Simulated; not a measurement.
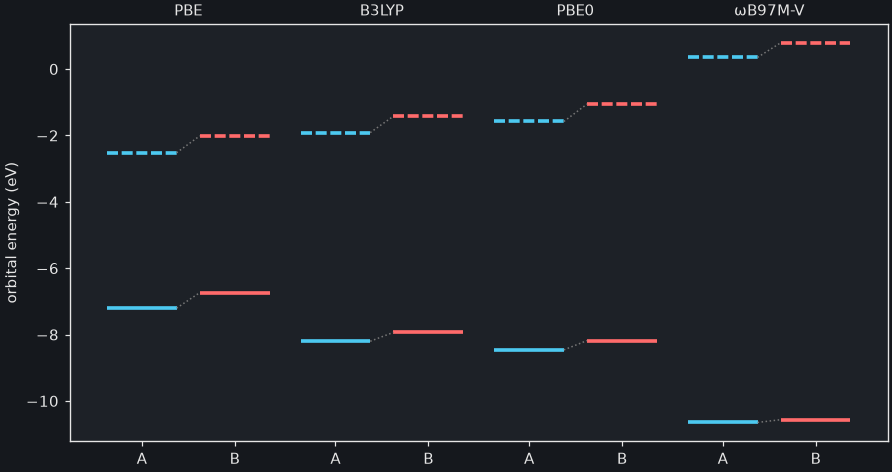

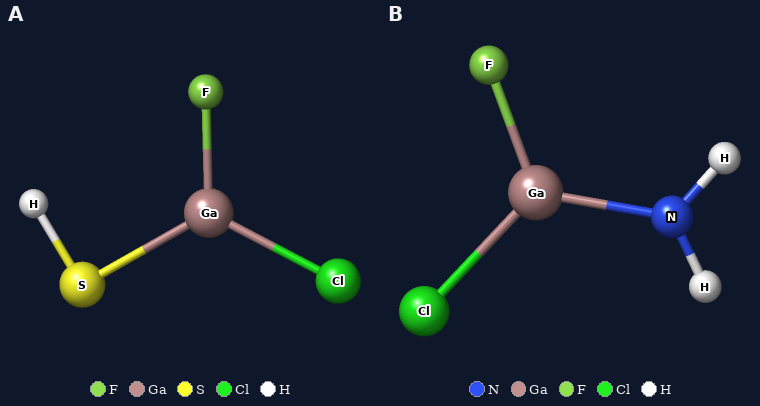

One change: A, GaHSClF (SMILES [F][Ga]([SH])[Cl]), becomes B, GaNH₂ClF (SMILES [NH2][Ga]([F])[Cl]). SH on Ga is replaced by NH₂. HOMO (solid) and LUMO (dashed) computed in def2-TZVPP at PBE0-D4/def2-TZVP geometries, both minima by their frequencies, gas phase. Empty levels above zero depend strongly on the basis.

### What does the change do to HOMO and LUMO?

PBE: the HOMO rises by 0.47 eV, the LUMO rises by 0.51 eV, and the separation goes from 4.68 to 4.72 eV. B3LYP: the HOMO rises by 0.27 eV, the LUMO rises by 0.49 eV, and the separation goes from 6.29 to 6.51 eV. PBE0: the HOMO rises by 0.28 eV, the LUMO rises by 0.52 eV, and the separation goes from 6.88 to 7.13 eV. ωB97M-V: the HOMO rises by 0.08 eV, the LUMO rises by 0.44 eV, and the separation goes from 11.00 to 11.36 eV.

### Do the functionals agree on the effect?

They agree on the direction for both levels; the HOMO shift lies between 0.08 and 0.47 eV and the LUMO shift between 0.44 and 0.52 eV, while the separations themselves differ by up to 6.6 eV between functionals.
